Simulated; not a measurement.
# PW2: one candidate structure, part 3 of 3

Aim: relax PW2 from this start, MgGa2 type (P6_3/mmc, No. 194), and see where it ends.

DFT PBE, scalar-relativistic, plane waves, PAW.

### 4 Relaxing cell and atoms (candidate A)

The input, input.yaml:

```yaml
crystal:
  lattice:
    - [4.2739253097, 0.0, 0.0]
    - [-2.1369626549, 3.7013278921, 0.0]
    - [0.0, 0.0, 6.4418640506]
  atoms:
    - { symbol: P, position: [0.0, 0.0, 0.25] }
    - { symbol: P, position: [0.0, 0.0, 0.75] }
    - { symbol: W, position: [0.3333333333, 0.6666666667, 0.4465794948] }
    - { symbol: W, position: [0.6666666667, 0.3333333333, 0.9465794948] }
    - { symbol: W, position: [0.3333333333, 0.6666666667, 0.0534205052] }
    - { symbol: W, position: [0.6666666667, 0.3333333333, 0.5534205052] }
basis:
  ecutwfc: 420
kpoints:
  mp_grid: { grid: [9, 9, 6] }
hamiltonian:
  xc: pbe
scf:
  occupations: { method: gaussian, width: 0.1 }
output:
  forces: true
  stress: true
  eigenvalues: true
relax:
  adjacent_minimum: "off"
  f_tol: 0.01
  max_steps: 80
  cell: { stress_tol: 0.05 }
```

Output:

```text
Warning: RAYON_NUM_THREADS=1 ignored (pool sized by the plan → 1); use --threads N
Engine: dft, x86_64-unknown-linux-gnu
Pseudopotentials: kind: paw
Pseudopotential: P, paw, valence charge 5, recommended cutoff 420 eV (normal), P.paw
Pseudopotential: W, paw, valence charge 14, recommended cutoff 420 eV (normal), W.paw
Functional definition: PBE
  parameter kappa = 0.804
  parameter beta = 0.06672455060314922
  exchange = pbe_x(kappa = kappa, mu = beta*pi^2/3)
  correlation = pbe_c(beta = beta)
Crystal: 6 atoms, lattice volume = 101.905 Å³
Basis set: ecut = 420 eV, 1959 PW (Γ), exchange–correlation on 60×60×90 points (8 copies of the dense FFT grid, shifted against one another)
Bands: 40, of which v1, the nominal top of the filled ones, is band 33 counted from 1 (32 counted from 0)
Symmetry: 24 space group operations
Space group: P63/mmc (ITA 194), of the structure as read, at distance tolerance 4.7e-5 Å
k-points: 48 of 486
Non-local potential: P, projectors of the file, l = 0: 2, l = 1: 2, l = 2: 2
Non-local potential: W, projectors of the file, l = 0: 3, l = 1: 2, l = 2: 2, l = 3: 1
PAW form: soft (Blöchl's): semilocal exchange-correlation on the pseudo side does not see the compensation charge
PAW one-centre angular grid: P, 110 points (default); XC on 64 Gauss nodes
PAW one-centre angular grid: W, 590 points (default); XC on 64 Gauss nodes
Initial density: superposition of atomic densities (neutral atoms: chi_scale 0, normalization atom), corrected by the library's trained network
Initial wavefunctions: pseudopotential atomic-orbital guess
Functional: x = pbe(κ = 0.804, μ = 0.2195149727645171), c = pbe(β = 0.06672455060314922)
SCF iter   1: F=—  HF=-43045.127591 eV  |F-HF|=—  |Δ(HF+E_count)|=         —  Δρ=5.89e-3  dr2=6.87e-2  ethr=1.77e-3  ⟨swp⟩=5.9  Hψ=8041  notcnv=0
preconditioner: auto → Kerker (q_TF=auto, 2.538 Å⁻¹)  [metal: Δε(μ)=0.029 eV  Ē_g=5.497 eV  σ=0.100 eV  W_gap=0.16  n_scr=22 (ndim 8)  ℏωp=21.4 eV  f_vac=0.000  D(μ)=3.91/eV (n_scr^D=34)]
SCF iter   2: F=—  HF=-43045.118577 eV  |F-HF|=—  |Δ(HF+E_count)|=   9.01e-3  Δρ=3.33e-3  dr2=2.28e-2  ethr=1.04e-4  ⟨swp⟩=1.0  Hψ=2306  notcnv=0
SCF iter   3: F=—  HF=-43045.114506 eV  |F-HF|=—  |Δ(HF+E_count)|=   4.07e-3  Δρ=4.22e-4  dr2=1.84e-4  ethr=3.46e-5  ⟨swp⟩=2.0  Hψ=2626  notcnv=0
SCF iter   4: F=—  HF=-43045.114493 eV  |F-HF|=—  |Δ(HF+E_count)|=   1.31e-5  Δρ=1.14e-4  dr2=2.28e-5  ethr=2.79e-7  ⟨swp⟩=2.1  Hψ=2720  notcnv=0
SCF iter   5: F=—  HF=-43045.114496 eV  |F-HF|=—  |Δ(HF+E_count)|=   3.53e-6  Δρ=2.96e-5  dr2=1.44e-6  ethr=3.45e-8  ⟨swp⟩=2.0  Hψ=2633  notcnv=0
SCF iter   6: F=-43045.114496 eV  HF=-43045.114496 eV  |F-HF|=1.98e-9  |Δ(HF+E_count)|=   1.57e-7  Δρ=7.14e-6  dr2=6.04e-8  ethr=1.52e-10  ⟨swp⟩=9.9  Hψ=8958  notcnv=0
SCF 1 converged in 6 iterations: F = -43045.114496 eV  dr2 = 6.04e-8
relax step   1: F+E_penalty+E_count = -43045.11449613 eV  Δ(F+E_penalty+E_count) = +0.000e0 eV  max|allowed force component| = 1.370e-1 eV/Å  Δτ_max = 0.0000 Å  P = +0.273 GPa  Ω = 101.905 Å³  (6 SCF iters, dr2 threshold 1.00e-7 eV, accepted)
Crystal: 6 atoms, lattice volume = 101.466 Å³
Basis set: ecut = 420 eV, 1983 PW (Γ), exchange–correlation on 60×60×90 points (8 copies of the dense FFT grid, shifted against one another)
Initial density: handed on by an earlier stage of this run
Initial wavefunctions: those handed on with the density
iter 1 solved again at ethr=6.19e-6 eV; its pass at ethr=3.10e-3 eV (dr2=4.08e-3 eV) is discarded
SCF iter   1: F=—  HF=-43045.132515 eV  |F-HF|=—  |Δ(HF+E_count)|=         —  Δρ=3.91e-3  dr2=4.11e-3  ethr=6.19e-6  ⟨swp⟩=1.6  Hψ=10739  notcnv=0
preconditioner: auto → Kerker (q_TF=auto, 2.540 Å⁻¹)  [metal: Δε(μ)=0.011 eV  Ē_g=5.503 eV  σ=0.100 eV  W_gap=0.06  n_scr=22 (ndim 8)  ℏωp=21.5 eV  f_vac=0.000  D(μ)=3.10/eV (n_scr^D=22)]
SCF iter   2: F=—  HF=-43045.132608 eV  |F-HF|=—  |Δ(HF+E_count)|=   9.30e-5  Δρ=2.18e-3  dr2=1.41e-3  ethr=6.19e-6  ⟨swp⟩=1.0  Hψ=1920  notcnv=0
SCF iter   3: F=—  HF=-43045.132753 eV  |F-HF|=—  |Δ(HF+E_count)|=   1.45e-4  Δρ=1.66e-4  dr2=1.90e-5  ethr=2.13e-6  ⟨swp⟩=2.3  Hψ=2763  notcnv=0
SCF iter   4: F=—  HF=-43045.132763 eV  |F-HF|=—  |Δ(HF+E_count)|=   1.05e-5  Δρ=2.37e-5  dr2=4.05e-7  ethr=2.88e-8  ⟨swp⟩=2.7  Hψ=3339  notcnv=0
iter 5 did not close the SCF: its close was put off for the readings that it lacked (scf_convergence_deferred on its scf_iter line)
SCF iter   5: F=-43045.132763 eV  HF=-43045.132763 eV  |F-HF|=3.13e-9  |Δ(HF+E_count)|=   7.38e-8  Δρ=4.60e-6  dr2=1.64e-8  ethr=6.14e-10  ⟨swp⟩=2.1  Hψ=2665  notcnv=0
SCF iter   6: F=-43045.132763 eV  HF=-43045.132763 eV  |F-HF|=1.38e-10  |Δ(HF+E_count)|=   5.03e-9  Δρ=9.29e-7  dr2=6.89e-10  ethr=2.49e-11  ⟨swp⟩=2.5  Hψ=5491  notcnv=0
SCF 2 converged in 6 iterations: F = -43045.132763 eV  dr2 = 6.89e-10
relax step   2: F+E_penalty+E_count = -43045.13276338 eV  Δ(F+E_penalty+E_count) = -1.827e-2 eV  max|allowed force component| = 5.865e-2 eV/Å  Δτ_max = 0.0229 Å  P = +0.179 GPa  Ω = 101.466 Å³  energy of the carried Pulay correction = +1.329e-4 eV  (6 SCF iters, dr2 threshold 6.00e-7 eV, accepted)
Crystal: 6 atoms, lattice volume = 100.853 Å³
Basis set: ecut = 420 eV, 1995 PW (Γ), exchange–correlation on 60×60×90 points (8 copies of the dense FFT grid, shifted against one another)
iter 1 solved again at ethr=1.12e-5 eV; its pass at ethr=3.10e-3 eV (dr2=7.38e-3 eV) is discarded
SCF iter   1: F=—  HF=-43045.136913 eV  |F-HF|=—  |Δ(HF+E_count)|=         —  Δρ=5.34e-3  dr2=7.47e-3  ethr=1.12e-5  ⟨swp⟩=1.9  Hψ=10898  notcnv=0
preconditioner: auto → Kerker (q_TF=auto, 2.542 Å⁻¹)  [metal: Δε(μ)=0.058 eV  Ē_g=5.528 eV  σ=0.100 eV  W_gap=0.31  n_scr=22 (ndim 8)  ℏωp=21.6 eV  f_vac=0.000  D(μ)=3.48/eV (n_scr^D=22)]
SCF iter   2: F=—  HF=-43045.137245 eV  |F-HF|=—  |Δ(HF+E_count)|=   3.32e-4  Δρ=3.00e-3  dr2=2.65e-3  ethr=1.12e-5  ⟨swp⟩=1.0  Hψ=1920  notcnv=0
SCF iter   3: F=—  HF=-43045.137524 eV  |F-HF|=—  |Δ(HF+E_count)|=   2.78e-4  Δρ=2.24e-4  dr2=3.45e-5  ethr=4.01e-6  ⟨swp⟩=2.2  Hψ=2274  notcnv=0
SCF iter   4: F=—  HF=-43045.137533 eV  |F-HF|=—  |Δ(HF+E_count)|=   9.54e-6  Δρ=3.33e-5  dr2=9.97e-7  ethr=5.22e-8  ⟨swp⟩=2.4  Hψ=3014  notcnv=0
iter 5 did not close the SCF: its close was put off for the readings that it lacked (scf_convergence_deferred on its scf_iter line)
SCF iter   5: F=-43045.137533 eV  HF=-43045.137533 eV  |F-HF|=1.80e-8  |Δ(HF+E_count)|=   8.04e-9  Δρ=7.26e-6  dr2=7.12e-8  ethr=1.51e-9  ⟨swp⟩=2.3  Hψ=2890  notcnv=0
SCF iter   6: F=-43045.137533 eV  HF=-43045.137533 eV  |F-HF|=1.16e-9  |Δ(HF+E_count)|=   4.76e-9  Δρ=1.70e-6  dr2=4.09e-9  ethr=1.08e-10  ⟨swp⟩=2.7  Hψ=6165  notcnv=0
SCF 3 converged in 6 iterations: F = -43045.137533 eV  dr2 = 4.09e-9
relax step   3: F+E_penalty+E_count = -43045.13753334 eV  Δ(F+E_penalty+E_count) = -4.770e-3 eV  max|allowed force component| = 1.614e-2 eV/Å  Δτ_max = 0.0310 Å  P = +0.008 GPa  Ω = 100.853 Å³  energy of the carried Pulay correction = +3.190e-4 eV  (6 SCF iters, dr2 threshold 5.34e-7 eV, accepted)
[... 12 lines left out ...]
relax step   4: F+E_penalty+E_count = -43045.13889670 eV  Δ(F+E_penalty+E_count) = -1.363e-3 eV  max|allowed force component| = 3.598e-2 eV/Å  Δτ_max = 0.0074 Å  P = -0.181 GPa  Ω = 101.136 Å³  energy of the carried Pulay correction = +2.329e-4 eV  (6 SCF iters, dr2 threshold 6.00e-7 eV, accepted)
[... 12 lines left out ...]
relax step   5: F+E_penalty+E_count = -43045.13895575 eV  Δ(F+E_penalty+E_count) = -5.906e-5 eV  max|allowed force component| = 9.096e-3 eV/Å  Δτ_max = 0.0030 Å  P = +0.306 GPa  Ω = 100.928 Å³  energy of the carried Pulay correction = +2.961e-4 eV  (6 SCF iters, dr2 threshold 2.49e-7 eV, rejected (line search))
[... 10 lines left out ...]
relax step   6: F+E_penalty+E_count = -43045.13907532 eV  Δ(F+E_penalty+E_count) = -1.786e-4 eV  max|allowed force component| = 1.209e-3 eV/Å  Δτ_max = 0.0021 Å  P = -0.010 GPa  Ω = 101.079 Å³  energy of the carried Pulay correction = +2.503e-4 eV  (6 SCF iters, accepted)
Initial wavefunctions: pseudopotential atomic-orbital guess (no wavefunctions were taken with the density)
iter 1 solved again at ethr=8.11e-8 eV; its pass at ethr=3.10e-3 eV (dr2=5.35e-5 eV) is discarded
SCF iter   1: F=—  HF=-43045.138858 eV  |F-HF|=—  |Δ(HF+E_count)|=         —  Δρ=1.15e-4  dr2=8.55e-7  ethr=8.11e-8  ⟨swp⟩=3.3  Hψ=12740  notcnv=0
preconditioner: auto → Kerker (q_TF=auto, 2.541 Å⁻¹)  [metal: Δε(μ)=0.047 eV  Ē_g=5.521 eV  σ=0.100 eV  W_gap=0.25  n_scr=22 (ndim 8)  ℏωp=21.5 eV  f_vac=0.000  D(μ)=3.18/eV (n_scr^D=22)]
SCF iter   2: F=—  HF=-43045.138882 eV  |F-HF|=—  |Δ(HF+E_count)|=   2.40e-5  Δρ=5.90e-5  dr2=2.27e-7  ethr=1.30e-9  ⟨swp⟩=2.3  Hψ=3131  notcnv=0
SCF iter   3: F=—  HF=-43045.138888 eV  |F-HF|=—  |Δ(HF+E_count)|=   6.25e-6  Δρ=1.80e-6  dr2=9.46e-10  ethr=3.44e-10  ⟨swp⟩=3.0  Hψ=3679  notcnv=0
iter 4 did not close the SCF: its close was put off for the readings that it lacked (scf_convergence_deferred on its scf_iter line)
SCF iter   4: F=-43045.138888 eV  HF=-43045.138888 eV  |F-HF|=7.28e-11  |Δ(HF+E_count)|=  3.06e-10  Δρ=2.77e-7  dr2=3.46e-11  ethr=1.43e-12  ⟨swp⟩=2.4  Hψ=3178  notcnv=0
iter 5 did not close the SCF: its close was put off for the readings that it lacked (scf_convergence_deferred on its scf_iter line)
SCF iter   5: F=-43045.138888 eV  HF=-43045.138888 eV  |F-HF|=2.91e-11  |Δ(HF+E_count)|=  5.82e-11  Δρ=4.36e-8  dr2=2.32e-12  ethr=1.00e-12  ⟨swp⟩=1.0  Hψ=1920  notcnv=0
iter 6 did not close the SCF: its close was put off for the readings that it lacked (scf_convergence_deferred on its scf_iter line)
SCF iter   6: F=-43045.138888 eV  HF=-43045.138888 eV  |F-HF|=2.18e-11  |Δ(HF+E_count)|=  7.28e-12  Δρ=1.17e-8  dr2=1.84e-13  ethr=1.00e-12  ⟨swp⟩=1.0  Hψ=1920  notcnv=0
iter 7 did not close the SCF: its close was put off for the readings that it lacked (scf_convergence_deferred on its scf_iter line)
SCF iter   7: F=-43045.138888 eV  HF=-43045.138888 eV  |F-HF|=2.18e-11  |Δ(HF+E_count)|=    0.00e0  Δρ=2.40e-9  dr2=5.48e-15  ethr=1.00e-12  ⟨swp⟩=1.0  Hψ=1920  notcnv=0
SCF iter   8: F=-43045.138888 eV  HF=-43045.138888 eV  |F-HF|=7.28e-12  |Δ(HF+E_count)|=    0.00e0  Δρ=6.83e-10  dr2=7.74e-16  ethr=1.00e-12  ⟨swp⟩=1.1  Hψ=4039  notcnv=0
SCF 7 converged in 8 iterations: F = -43045.138888 eV  dr2 = 7.74e-16
relax step   7: F+E_penalty+E_count = -43045.13888779 eV  Δ(F+E_penalty+E_count) = +1.875e-4 eV  max|allowed force component| = 1.379e-3 eV/Å  Δτ_max = 0.0000 Å  P = -0.011 GPa  Ω = 101.079 Å³  stress off target by 1.64e-2 GPa  SCF on the basis re-selected at this cell (its energy is not comparable with the rows above)  (8 SCF iters)
basis re-selected at this cell: Δ(F+E_penalty+E_count) = +1.875e-4 eV, ΔP = -0.001 GPa vs the last step (what re-selecting the basis moved, of the pressure what is left beyond the Pulay correction that the steps carried, after the strain that the cell walked since its last selection, with what the two solves' SCF thresholds leave and, on support functions, any second-order correction that the steps lacked; it is no measure of the basis error at this ecutwfc). This SCF's stress stands 1.64e-2 GPa from its target on what of the cell is left free (relax.cell.stress_tol is 5.00e-2 GPa) and its largest allowed force component is 1.38e-3 eV/Å (relax.f_tol is 1.00e-2 eV/Å): within both
SCF converged after 8 iterations
Free energy (F): -43045.138888 eV
Harris-Foulkes:  -43045.138888 eV  (|F-HF|=7.28e-12)
Internal energy: -43045.122962 eV  (E = F + TS)
E sigma→0 (E₀):  -43045.130925 eV
Entropy (-TS):   -0.015925 eV (-2.654 meV/atom)
Fermi energy:    16.887329 eV
--- Per-component energies (eV) ---
  E_band       = -505.577320
  E_kinetic    = 1941.244980
  E_local      = -3632.813847  (includes V_loc(G=0)·N_el)
  E_nonlocal   = 78.642807
  E_hartree    = 1348.762715
  E_xc         = -1187.114841
  E_vxc        = -1072.458266  (∫ρ·V_xc dr)
  E_paw        = -35391.084206  (= ΣΔE_a)
  E_vpaw       = -517.718194  (= ΣTr[D̂ρ^β])
  E_aug_tail   = -0.000230  (compensation charges beyond the density's cutoff)
  E_ewald      = -6202.760340
  E_smearing   = -0.015925  (= −TS)
  E_closure    = 0.000000  (closes the sum)
  Σ components = -43045.138888   (vs F -43045.138888, Δ=0.00e0)
--- Forces (eV/Å), atoms counted from 1 ---
  atom   1  P      0.00000000    -0.00000000     0.00000000
  atom   2  P     -0.00000000     0.00000000     0.00000000
  atom   3  W      0.00000000     0.00000000     0.00137929
  atom   4  W      0.00000000    -0.00000000     0.00137929
  atom   5  W      0.00000000     0.00000000    -0.00137929
  atom   6  W      0.00000000    -0.00000000    -0.00137929
  max |Σ_I F_I| component: 7.63e-17 eV/Å
--- Stress (GPa, compression-positive) ---
       -0.016424       0.000000       0.000000
        0.000000      -0.016424       0.000000
        0.000000       0.000000       0.000870
  P = ⅓ Tr σ = -0.0107 GPa (-0.107 kbar)
--- Band table (eV; the first three rows and the last of 48) ---
  k-point 0: bands = ["-56.5822", "-56.5077", "-56.3841", "-56.3091", "-21.3625", "-21.3049", "-21.3049", "-21.2032", "-21.1991", "-21.1991", "-20.4750", "-20.3460", "-20.3323", "-20.3323", "-20.2272", "-20.2272", "4.2788", "6.8236", "9.7045", "12.2227", "12.2227", "13.0338", "13.0338", "13.6819", "13.8066", "13.8066", "14.9888", "15.1295", "15.1295", "15.9541", "16.2757", "16.2757", "17.0875", "17.1130", "17.1130", "18.9475", "18.9475", "19.1854", "19.9671", "19.9680"]
  k-point 1: bands = ["-56.5785", "-56.5152", "-56.3766", "-56.3128", "-21.3494", "-21.2984", "-21.2984", "-21.2105", "-21.2069", "-21.2069", "-20.4704", "-20.3577", "-20.3245", "-20.3245", "-20.2337", "-20.2337", "4.3859", "6.4843", "10.1889", "12.2816", "12.2816", "12.9870", "12.9870", "13.8335", "13.8891", "13.8891", "15.0551", "15.0551", "15.1342", "15.4124", "16.2532", "16.2532", "16.8603", "16.8603", "17.1713", "18.8571", "19.0677", "19.0677", "19.3047", "20.2917"]
  k-point 2: bands = ["-56.5679", "-56.5325", "-56.3592", "-56.3236", "-21.3149", "-21.2804", "-21.2804", "-21.2336", "-21.2277", "-21.2277", "-20.4541", "-20.3879", "-20.3039", "-20.3039", "-20.2516", "-20.2516", "4.6994", "5.8291", "11.2721", "12.4405", "12.4405", "12.8512", "12.8512", "13.7888", "14.1275", "14.1275", "14.7766", "14.8284", "14.8284", "15.4404", "16.2130", "16.2130", "16.4513", "16.4513", "17.1468", "17.5718", "19.2860", "19.4075", "19.4075", "20.2210"]
  k-point 47: bands = ["-56.4834", "-56.4834", "-56.4094", "-56.4094", "-21.3921", "-21.3921", "-21.3261", "-21.3261", "-20.9163", "-20.9163", "-20.6573", "-20.6573", "-20.3354", "-20.3354", "-20.1323", "-20.1323", "5.9707", "5.9707", "11.4341", "11.4341", "11.6039", "11.6039", "12.6803", "12.6803", "14.3210", "14.3210", "15.3449", "15.3449", "15.7436", "15.7436", "16.2616", "16.2616", "16.3930", "16.3930", "17.2711", "17.2711", "19.3049", "19.3049", "19.5657", "19.5657"]
--- Relaxed structure (6 steps of the walk, 5 accepted, 1 SCFs on fresh bases) ---
  F+E_penalty+E_count = -43045.13888779 eV   max|allowed force component| = 1.379e-3 eV/Å   (the final SCF, on the basis selected at the relaxed cell)
  cell:  # Å, volume = 101.0790 Å³
    - [4.326641432805723, 2.922350007724421e-11, 0.0]
    - [-2.16332071642817, 3.746981393861446, 0.0]
    - [0.0, 0.0, 6.23488703787159]
  atoms:
    - { symbol: P, position: [1.6661718238113574e-33, 5.781498484723601e-35, 0.25] }
    - { symbol: P, position: [-1.116240307955737e-33, -2.1969694246017167e-34, 0.7499999999999999] }
    - { symbol: W, position: [0.3333333333333333, 0.6666666666666666, 0.45347431438561864] }
    - { symbol: W, position: [0.6666666666666666, 0.3333333333333333, 0.9534743143856187] }
    - { symbol: W, position: [0.3333333333333333, 0.6666666666666666, 0.04652568561438131] }
    - { symbol: W, position: [0.6666666666666666, 0.3333333333333333, 0.5465256856143813] }
```

It took 44 s on 1 thread of an x86-64 CPU, shared host; peak memory 0.48 GiB.

The steps of the relaxation:

```csv
step,E - E(step 1) (eV/cell),largest force component (eV/Å),pressure (GPa),volume (Å³)
1,0.0000,0.1370,0.27,101.91
2,-0.0183,0.0587,0.18,101.47
3,-0.0230,0.0161,0.01,100.85
4,-0.0244,0.0360,-0.18,101.14
5,-0.0245,0.0091,0.31,100.93
6,-0.0246,0.0012,-0.01,101.08
7,-0.0244,0.0014,-0.01,101.08
```

Step 1 is the start. Step 7 repeats the geometry before it on a plane-wave basis chosen anew for that cell, so its energy need not be comparable with the rows above.

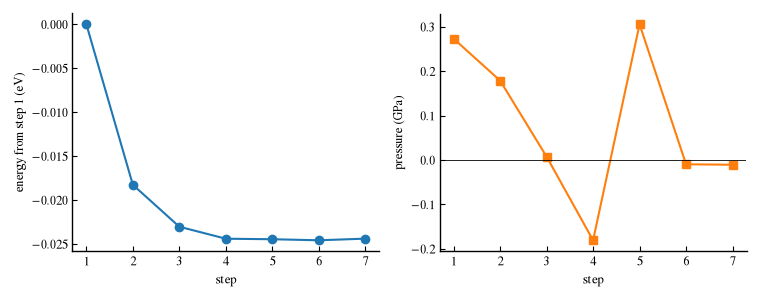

Energy and pressure along the relaxation.

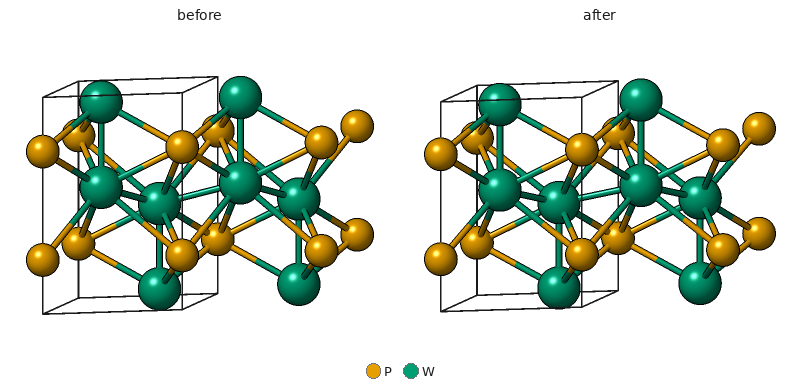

The structure before (left) and after (right) the relaxation, drawn at the same scale.

|  | before | after | change |
| --- | --- | --- | --- |
| a (Å) | 4.274 | 4.327 | +1.2 % |
| b (Å) | 4.274 | 4.327 | +1.2 % |
| c (Å) | 6.442 | 6.235 | -3.2 % |
| volume (Å³/atom) | 16.98 | 16.85 | -0.8 % |
| shortest distance (Å) | 2.533 | 2.537 | +0.2 % |
| space group (0.01 Å) | P6_3/mmc | P6_3/mmc | same |

Forces and stress were held to the start's 24 operations: a distortion of lower symmetry was not tested.

### 5 Results

The summary covers parts 1 to 3.

Formation energies count from the elements, computed with the same settings in runs not shown here.

Rows marked E are candidates relaxed earlier by the same steps.

| candidate | start | space group at the end | atoms | volume (Å³/atom) | energy above the lowest (meV/atom) | gap on the mesh (eV) | formation energy (eV/atom) |
| --- | --- | --- | --- | --- | --- | --- | --- |
| E1 | rutile type (P4_2/mnm, No. 136) | P4_2/mnm | 6 | 17.11 | 0.0 | 0.00 | +0.778 |
| A | MgGa2 type (P6_3/mmc, No. 194) | P6_3/mmc | 6 | 16.85 | 141.0 | 0.00 | +0.919 |
| E2 | AlB2 type (P6/mmm, No. 191) | P6/mmm | 3 | 16.17 | 221.7 | 0.00 | +1.000 |

E1 (P4_2/mnm) is lowest, 141 meV/atom under A. Other structures, not tried here, may lie lower. The lowest formation energy here, +0.78 eV/atom, is positive, so the elements lie lower than the structures tried; another structure of the compound can lie lower. Spin-orbit coupling is left out for W.
